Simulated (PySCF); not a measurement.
```json
{"atom": "O", "x (Å)": "2.4484", "y (Å)": "-1.2390", "z (Å)": "0.0661"}
{"atom": "C", "x (Å)": "2.0107", "y (Å)": "-0.1276", "z (Å)": "-0.0440"}
{"atom": "C", "x (Å)": "0.5595", "y (Å)": "0.1927", "z (Å)": "-0.0391"}
{"atom": "C", "x (Å)": "-0.4217", "y (Å)": "-0.7893", "z (Å)": "0.0974"}
{"atom": "C", "x (Å)": "-1.7256", "y (Å)": "-0.3100", "z (Å)": "0.0801"}
{"atom": "N", "x (Å)": "-1.9757", "y (Å)": "0.9847", "z (Å)": "-0.0573"}
{"atom": "N", "x (Å)": "-1.0096", "y (Å)": "1.8325", "z (Å)": "-0.1781"}
{"atom": "N", "x (Å)": "0.2256", "y (Å)": "1.4777", "z (Å)": "-0.1728"}
{"atom": "H", "x (Å)": "2.6474", "y (Å)": "0.7652", "z (Å)": "-0.1601"}
{"atom": "H", "x (Å)": "-0.1641", "y (Å)": "-1.8309", "z (Å)": "0.2070"}
{"atom": "H", "x (Å)": "-2.5893", "y (Å)": "-0.9534", "z (Å)": "0.1748"}
```

Geometry: GFN2-xTB.

Computed with CAM-B3LYP/def2-SVPD, SCF density, gas phase (PySCF).

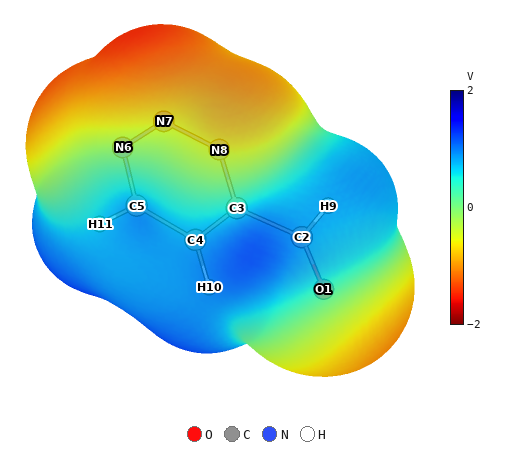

C4H3N3O (SMILES O=Cc1ccnnn1). The molecular electrostatic potential painted on the density surface at 0.001 e/bohr³, seen at a tilt; red is negative and blue positive.

Q: Where is the surface potential most negative and most positive?

A: The most negative region (about −1.5 V) lies over N7, the most positive (about +1.5 V) over C4, C5, H10 and H11. N7 is a likely acceptor of a hydrogen bond.

Q: What dipole moment does the calculation give?

A: Its dipole moment is 2.72 D.

Timing: the TDDFT CAM-B3LYP/def2-SVPD run behind this (11 atoms in its input) needed 37 s of wall time on one thread of Arm Neoverse V1, with a peak memory of 0.81 GiB. The host was shared with other jobs.
